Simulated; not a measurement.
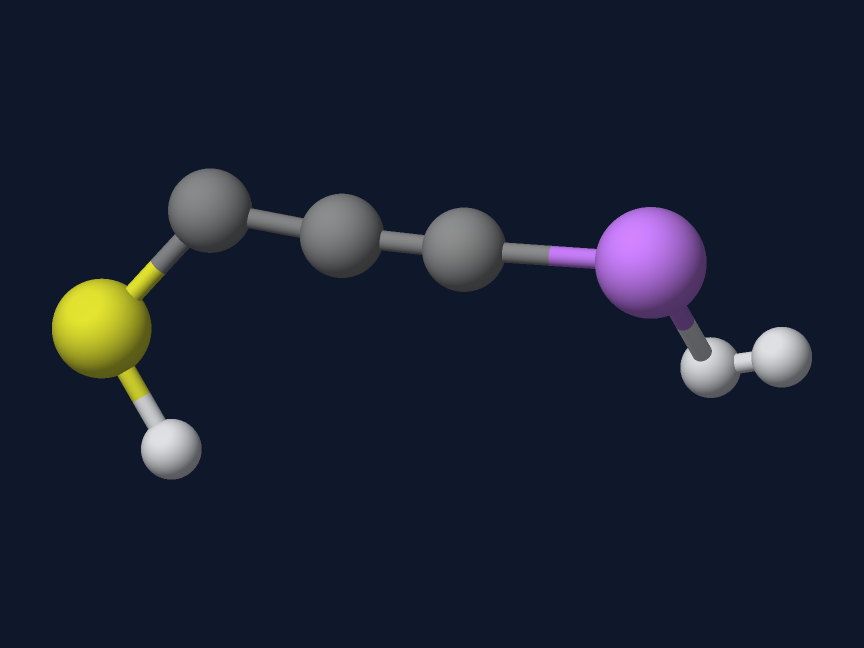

Rendered structure (ball-and-stick style). Every bond is drawn as one stick, whatever its order. Colours: lithium purple, carbon grey, sulfur yellow, hydrogen white.

Question: Give the formula.

Answer: C₃H₃LiS, 8 atoms: 3 carbon, 3 hydrogen, 1 lithium and 1 sulfur.

Question: How many atoms are distinct by symmetry?

Answer: 8: 1 Li, 1 C, 1 C, 1 S, 1 C, 1 H, 1 H, 1 H.

Question: Count the bonded pairs by element.

Answer: 2 C–C, 1 C–Li, 1 H–H, 1 C–S, 1 Li–H, 1 S–H. Sticks follow a distance rule.

More results for the same structure follow; atom numbers are the same in all pictures, views and colours differ. The computed structure is the end point of a PBE0-D4/def2-TZVP optimisation. No frequency run is at hand to confirm it as a minimum.

## Shape

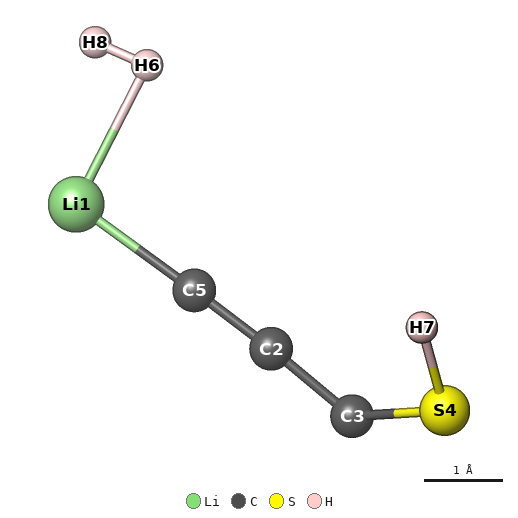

The atoms are numbered. No frequency run is at hand to confirm it as a minimum.

Give the bond lengths.

```
  bond  length (Å)
Li1–C5       1.894
Li1–H6       2.007
 C2–C3       1.354
 C2–C5       1.245
 C3–S4       1.641
 S4–H7       1.379
 H6–H8       0.753
```

## Charges

The questions are on Mulliken charges. No frequency run is at hand to confirm it as a minimum. Method: RKS PBE0-D4/def2-TZVP.

Question: Which atom carries the highest charge (most positive or least negative)?

Answer: Li1 (0.79 e).

Question: And the lowest?

Answer: C5 (−0.39 e).

List the Mulliken charges.

```tsv
atom	value (e)
Li1	0.79
C2	−0.25
C3	−0.25
S4	−0.05
C5	−0.39
H6	0.08
H7	0.10
H8	−0.03
```

## Electronic properties

No frequency run is at hand to confirm it as a minimum. Properties computed with RKS PBE0-D4/def2-TZVPP.

What does the calculation give?

- HOMO energy (Kohn–Sham orbital): −5.05 eV
- LUMO energy (Kohn–Sham orbital): −1.82 eV
- HOMO–LUMO gap: 3.23 eV
- dispersion correction: −12.6 kJ/mol

## Dipole moment

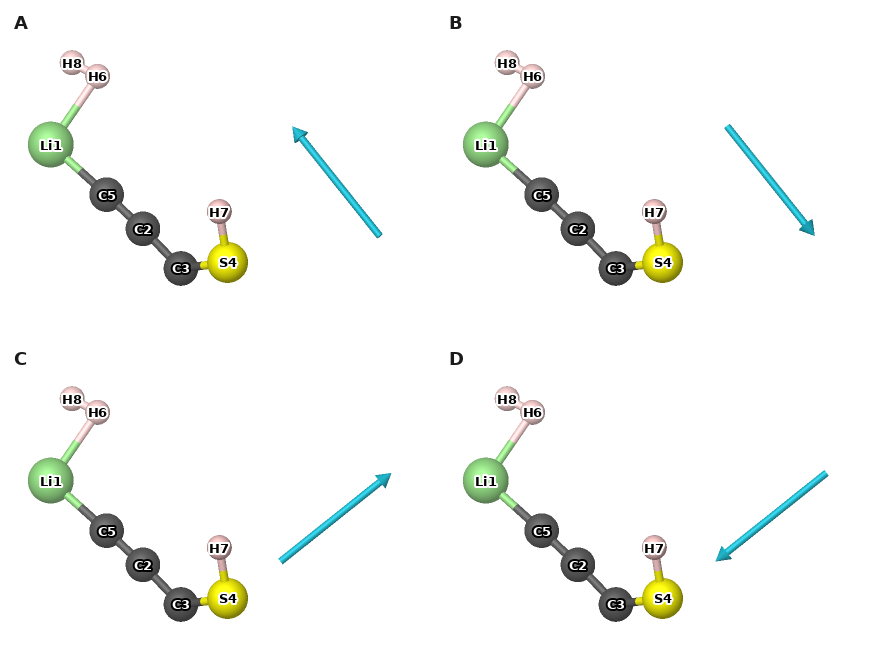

The same molecule four times, each with an arrow. No frequency run is at hand to confirm it as a minimum. Level of theory: RKS PBE0-D4/def2-TZVP.

Question: Which arrow points along the dipole moment, from the negative to the positive end?

Answer: A. The dipole moment is 8.61 D; it points from the side of S4 to the side of H8 (the outermost atoms at the two ends).

Mulliken values depend strongly on the basis set and can even reverse the polarity of a bond.

Wall time of the runs with 8 atoms in the input: PBE0-D4/def2-TZVPP, 4.5 s; PBE0-D4/def2-TZVP, 2.9 min. They ran on 2 threads of Intel Xeon Platinum 8259CL. Launch command: `dft run in.yaml --threads 2 --pin off --events-out ev --progress --plain --max-ram 4352MiB`. The times give a sense of scale, and aren't a controlled comparison. The hosts were shared with other jobs. The program was a development build.
